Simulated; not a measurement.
Geometry relaxation, with input and output: CH₂FNSi (charge +1)

- system: CH₂FNSi, charge +1, multiplicity 2
- method: PBE0/def2-SVP, UKS

The geometry comes from this level: PBE0-D4/def2-TZVP. Figures and captions count atoms from 1; the log counts them from 0 in places.

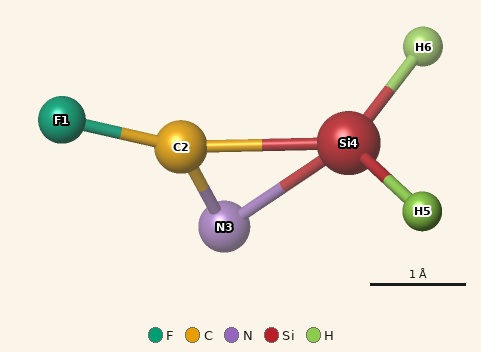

**Figure 1.** The starting structure (ball-and-stick view, seen at a tilt; atoms are numbered from 1 in the order of the input).

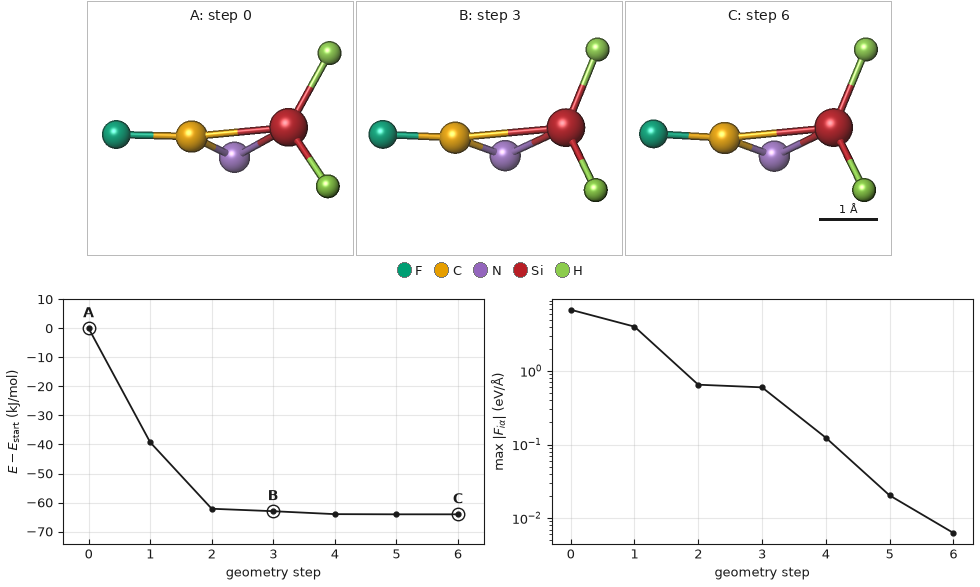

**Figure 2.** Frames of the relaxation (ball-and-stick view, seen at a tilt) above the curves, on which the letters mark them (the first geometry is step 0 here and step 1 in the log).

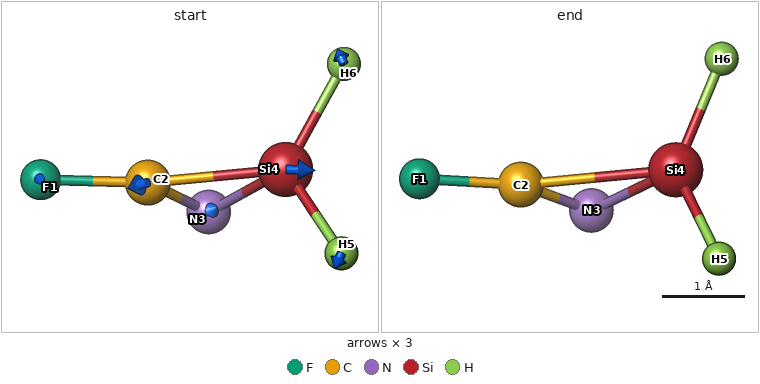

**Figure 3.** Before (left) and after (right) the relaxation, at one scale (ball-and-stick view, seen at a tilt). The blue arrows give the displacements, magnified 3 times. The atom that moves furthest after the best rigid fit is Si4 (0.12 Å). By element the largest moves are Si 0.12 Å, C 0.11 Å, H 0.07 Å, N 0.06 Å, F 0.03 Å. Among the contacts that change: C2–Si4 1.766 → 1.985 Å, F1–C2 1.313 → 1.252 Å, C2–N3 1.261 → 1.238 Å. Among the angles that change: F1–C2–N3 128.8° → 141.8°, C2–N3–Si4 67.8° → 79.3°, H5–Si4–H6 113.7° → 124.7°. After 6 geometry steps the energy has fallen by 64.1 kJ/mol. The largest force component goes from 6.8 to 0.0063 eV/Å. (Atoms are counted from 1 in the order of the input.)

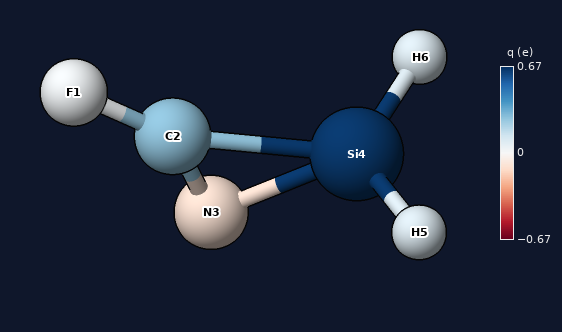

**Figure 4.** Mulliken charges, as the colour of each atom (ball-and-stick view, seen at a tilt; atoms are numbered from 1 in the order of the input). By element: F +0.02, C +0.26, N −0.10, Si +0.64 and H +0.09 e.

The input that produced these results follows, with the program's output.

The input
```yaml
crystal:
  periodic: [false, false, false]
  atoms:
    - {symbol: F, position_ang: [1.423100, -1.608300, 0.851500]}
    - {symbol: C, position_ang: [0.513000, -0.815400, 0.333600]}
    - {symbol: "N", position_ang: [-0.624100, -1.110900, -0.124500]}
    - {symbol: Si, position_ang: [-0.284400, 0.654600, -0.233900]}
    - {symbol: H, position_ang: [0.001700, 1.243400, -1.557500]}
    - {symbol: H, position_ang: [-0.987300, 1.572700, 0.684600]}
basis:
  gaussian: {orbitals: def2-SVP}
relax: {}
hamiltonian: {xc: {name: PBE0}}
magnetization: {spin_polarized: true, initial_magnetization: 1}
total_charge: 1
```

Launched with:
```bash
dft run run.yaml --threads 1 --pin off --max-ram 3480MiB --events-out events.jsonl --progress --plain --runs-dir runs
```

The program's output
```
The last accepted step is kept in runs//last_step.txt (removed where the run ends without a failure and the disk answers)
Functional definition: PBE0
  name "PBE0"
  parameter a = 0.25
  parameter kappa = 0.804
  parameter beta = 0.06672455060314922
  exchange = (1 - a)*pbe_x(kappa = kappa, mu = beta*pi^2/3) + a*exact_x
  correlation = pbe_c(beta = beta)
747 factors; integrals over basis functions are off by at most 2.7e-4 eV
mean field evaluation 1: about -13110.9963 eV, gradient 5.2e1 eV
mean field evaluation 2: about -13012.1566 eV, gradient 1.3e2 eV
mean field evaluation 4: about -13126.4796 eV, gradient 8.2e0 eV
mean field evaluation 8: about -13126.7847 eV, gradient 2.2e-1 eV
mean field evaluation 16: about -13126.8117 eV, gradient 1.5e-3 eV
mean field -13126.81169303 eV, -482.4014320464 hartree, gradient 3.8e-5 eV, S^2 0.756067; 0 other end points of the search recorded, 0 dependent functions left out
the calculation of the forces begins
reference -13126.81171144 eV, -482.4014327229 hartree; 19, 18 occupied and 51, 52 virtual orbitals, 747 factors
relax step   1: F+E_penalty+E_count = -13126.81169303 eV  Δ(F+E_penalty+E_count) = +0.000e0 eV  max|allowed force component| = 6.792e0 eV/Å  Δτ_max = 0.0000 Å  (34 SCF iters, accepted)
these checks for a lower state are left out or cut short: starts, cluster_reference, orbital_swaps, neighbouring_geometries, increment
747 factors; integrals over basis functions are off by at most 3.0e-4 eV
mean field -13127.21838894 eV, -482.4163778453 hartree, gradient 2.1e-5 eV, S^2 0.754969; 0 other end points of the search recorded, 0 dependent functions left out
the calculation of the forces begins
reference -13127.21840777 eV, -482.4163785372 hartree; 19, 18 occupied and 51, 52 virtual orbitals, 747 factors
relax step   2: F+E_penalty+E_count = -13127.21838894 eV  Δ(F+E_penalty+E_count) = -4.067e-1 eV  max|allowed force component| = 4.005e0 eV/Å  Δτ_max = 0.0680 Å  (38 SCF iters, accepted)
these checks for a lower state are left out or cut short: starts, cluster_reference, orbital_swaps, neighbouring_geometries, increment
747 factors; integrals over basis functions are off by at most 3.4e-4 eV
mean field evaluation 32: about -13127.4556 eV, gradient 1.9e-3 eV
mean field -13127.45564898 eV, -482.4250969912 hartree, gradient 1.3e-5 eV, S^2 0.754074; 0 other end points of the search recorded, 0 dependent functions left out
the calculation of the forces begins
reference -13127.45566816 eV, -482.4250976957 hartree; 19, 18 occupied and 51, 52 virtual orbitals, 747 factors
relax step   3: F+E_penalty+E_count = -13127.45564898 eV  Δ(F+E_penalty+E_count) = -2.373e-1 eV  max|allowed force component| = 6.503e-1 eV/Å  Δτ_max = 0.0706 Å  (37 SCF iters, accepted)
these checks for a lower state are left out or cut short: starts, cluster_reference, orbital_swaps, neighbouring_geometries, increment
747 factors; integrals over basis functions are off by at most 3.2e-4 eV
mean field -13127.46442551 eV, -482.4254195227 hartree, gradient 1.2e-5 eV, S^2 0.753711; 0 other end points of the search recorded, 0 dependent functions left out
the calculation of the forces begins
reference -13127.46444491 eV, -482.4254202355 hartree; 19, 18 occupied and 51, 52 virtual orbitals, 747 factors
relax step   4: F+E_penalty+E_count = -13127.46442551 eV  Δ(F+E_penalty+E_count) = -8.777e-3 eV  max|allowed force component| = 5.988e-1 eV/Å  Δτ_max = 0.0505 Å  (37 SCF iters, accepted)
these checks for a lower state are left out or cut short: starts, cluster_reference, orbital_swaps, neighbouring_geometries, increment
747 factors; integrals over basis functions are off by at most 3.2e-4 eV
mean field -13127.47491914 eV, -482.4258051561 hartree, gradient 2.5e-5 eV, S^2 0.753652; 0 other end points of the search recorded, 0 dependent functions left out
the calculation of the forces begins
reference -13127.47493844 eV, -482.4258058655 hartree; 19, 18 occupied and 51, 52 virtual orbitals, 747 factors
relax step   5: F+E_penalty+E_count = -13127.47491914 eV  Δ(F+E_penalty+E_count) = -1.049e-2 eV  max|allowed force component| = 1.239e-1 eV/Å  Δτ_max = 0.0482 Å  (36 SCF iters, accepted)
these checks for a lower state are left out or cut short: starts, cluster_reference, orbital_swaps, neighbouring_geometries, increment
747 factors; integrals over basis functions are off by at most 3.2e-4 eV
mean field -13127.47553020 eV, -482.4258276123 hartree, gradient 2.1e-5 eV, S^2 0.753695; 0 other end points of the search recorded, 0 dependent functions left out
the calculation of the forces begins
reference -13127.47554950 eV, -482.4258283218 hartree; 19, 18 occupied and 51, 52 virtual orbitals, 747 factors
relax step   6: F+E_penalty+E_count = -13127.47553020 eV  Δ(F+E_penalty+E_count) = -6.111e-4 eV  max|allowed force component| = 2.037e-2 eV/Å  Δτ_max = 0.0068 Å  (31 SCF iters, accepted)
these checks for a lower state are left out or cut short: starts, cluster_reference, orbital_swaps, neighbouring_geometries, increment
747 factors; integrals over basis functions are off by at most 3.3e-4 eV
mean field -13127.47557139 eV, -482.4258291259 hartree, gradient 4.0e-5 eV, S^2 0.753695; 0 other end points of the search recorded, 0 dependent functions left out
the calculation of the forces begins
reference -13127.47559070 eV, -482.4258298355 hartree; 19, 18 occupied and 51, 52 virtual orbitals, 747 factors
relax step   7: F+E_penalty+E_count = -13127.47557139 eV  Δ(F+E_penalty+E_count) = -4.119e-5 eV  max|allowed force component| = 6.294e-3 eV/Å  Δτ_max = 0.0019 Å  (25 SCF iters, accepted)
747 factors; integrals over basis functions are off by at most 3.3e-4 eV
mean field evaluation 64: about -13126.6285 eV, gradient 1.4e1 eV
mean field -13127.47557139 eV, -482.4258291259 hartree, gradient 4.0e-5 eV, S^2 0.753695; 1 other end points of the search recorded, 0 dependent functions left out
the calculation of the forces begins
reference -13127.47559070 eV, -482.4258298355 hartree; 19, 18 occupied and 51, 52 virtual orbitals, 747 factors
Total energy: -13127.47559070 eV, -482.4258298355 hartree
Atom 0 at     1.452813    -1.593192     0.862400 Å, force    -0.000679     0.000336    -0.000325 eV/Å
Atom 1 at     0.522819    -0.926704     0.354335 Å, force     0.006294     0.000986     0.002562 eV/Å
Atom 2 at    -0.610689    -1.047682    -0.127896 Å, force    -0.005611    -0.002144    -0.002094 eV/Å
Atom 3 at    -0.371087     0.727504    -0.282853 Å, force    -0.001512     0.001658    -0.000899 eV/Å
Atom 4 at     0.046019     1.214322    -1.609454 Å, force    -0.000015    -0.000131     0.002148 eV/Å
Atom 5 at    -0.997876     1.561851     0.757266 Å, force     0.001523    -0.000705    -0.001392 eV/Å
Dipole moment:    -0.170802     0.709025    -0.179439 e Å
```

Trajectory as extended XYZ (Å, eV, eV/Å), 7 frames, from step=1 to step=7
```
6
Properties=species:S:1:pos:R:3:forces:R:3 step=1 energy=-13126.81169
F     1.4231   -1.6083    0.8515   -1.0405   2.2281  -0.7864
C     0.5130   -0.8154    0.3336    1.6825  -6.7923   1.7400
N    -0.6241   -1.1109   -0.1245    1.1760   1.1737   0.3462
Si   -0.2844    0.6546   -0.2339   -2.1924   3.8573  -1.5326
H     0.0017    1.2434   -1.5575    0.2512  -0.2544  -0.0292
H    -0.9873    1.5727    0.6846    0.1231  -0.2123   0.2620
6
Properties=species:S:1:pos:R:3:forces:R:3 step=2 energy=-13127.21839
F     1.4287   -1.5695    0.8483   -0.4914   1.3053  -0.4085
C     0.5034   -0.8424    0.3334    1.2760  -4.0049   1.1510
N    -0.6248   -1.1093   -0.1251    0.2904   1.0427  -0.0250
Si   -0.3422    0.6759   -0.2625   -1.1041   1.9742  -0.7767
H     0.0508    1.2201   -1.5816   -0.0023  -0.1530   0.0676
H    -0.9738    1.5612    0.7414    0.0313  -0.1644  -0.0084
6
Properties=species:S:1:pos:R:3:forces:R:3 step=3 energy=-13127.45565
F     1.4397   -1.5901    0.8561    0.3635   0.0024   0.1600
C     0.5244   -0.9071    0.3522   -0.6503  -0.5778  -0.2020
N    -0.6152   -1.0598   -0.1281    0.5286   0.5377   0.1541
Si   -0.3420    0.7299   -0.2704   -0.3584  -0.0023  -0.1578
H     0.0399    1.2077   -1.6123    0.0473   0.0236   0.0478
H    -1.0048    1.5555    0.7562    0.0693   0.0164  -0.0021
6
Properties=species:S:1:pos:R:3:forces:R:3 step=4 energy=-13127.46443
F     1.4546   -1.6326    0.8690   -0.4934   0.4769  -0.2875
C     0.5382   -0.9232    0.3606    0.5988  -0.3105   0.3094
N    -0.5932   -1.0320   -0.1223   -0.2419  -0.0454  -0.1005
Si   -0.3868    0.7394   -0.2916    0.1564  -0.2192   0.1012
H     0.0366    1.2185   -1.6144    0.0150   0.0403  -0.0678
H    -1.0074    1.5659    0.7526   -0.0349   0.0579   0.0452
6
Properties=species:S:1:pos:R:3:forces:R:3 step=5 energy=-13127.47492
F     1.4533   -1.5850    0.8614    0.0294  -0.0719   0.0235
C     0.5192   -0.9273    0.3528    0.0262   0.0794  -0.0001
N    -0.6137   -1.0460   -0.1294   -0.0495  -0.1239  -0.0037
Si   -0.3718    0.7247   -0.2828    0.0103   0.0794  -0.0071
H     0.0489    1.2112   -1.6062    0.0034   0.0146  -0.0326
H    -0.9939    1.5584    0.7580   -0.0197   0.0223   0.0199
6
Properties=species:S:1:pos:R:3:forces:R:3 step=6 energy=-13127.47553
F     1.4526   -1.5917    0.8621    0.0038  -0.0040   0.0021
C     0.5223   -0.9258    0.3539   -0.0085  -0.0058  -0.0025
N    -0.6114   -1.0473   -0.1283    0.0090  -0.0053   0.0047
Si   -0.3712    0.7276   -0.2829    0.0008  -0.0140   0.0023
H     0.0466    1.2129   -1.6084    0.0049   0.0122  -0.0204
H    -0.9968    1.5604    0.7574   -0.0100   0.0169   0.0137
6
Properties=species:S:1:pos:R:3:forces:R:3 step=7 energy=-13127.47557
F     1.4528   -1.5932    0.8624   -0.0007   0.0003  -0.0003
C     0.5228   -0.9267    0.3543    0.0063   0.0010   0.0026
N    -0.6107   -1.0477   -0.1279   -0.0056  -0.0021  -0.0021
Si   -0.3711    0.7275   -0.2829   -0.0015   0.0017  -0.0009
H     0.0460    1.2143   -1.6095    0.0000  -0.0001   0.0021
H    -0.9979    1.5619    0.7573    0.0015  -0.0007  -0.0014
```

Summary

- outcome: converged
- total energy: −482.425830 hartree
- basis functions: 70
- largest force: 0.007 eV/Å
- ⟨S²⟩: 0.754
- SCF solution under orbital rotations: stable
- hardware: 1 thread of Arm Neoverse V2, 24 GiB of memory available, shared host
- wall time: 28 s
- peak memory: 0.17 GiB
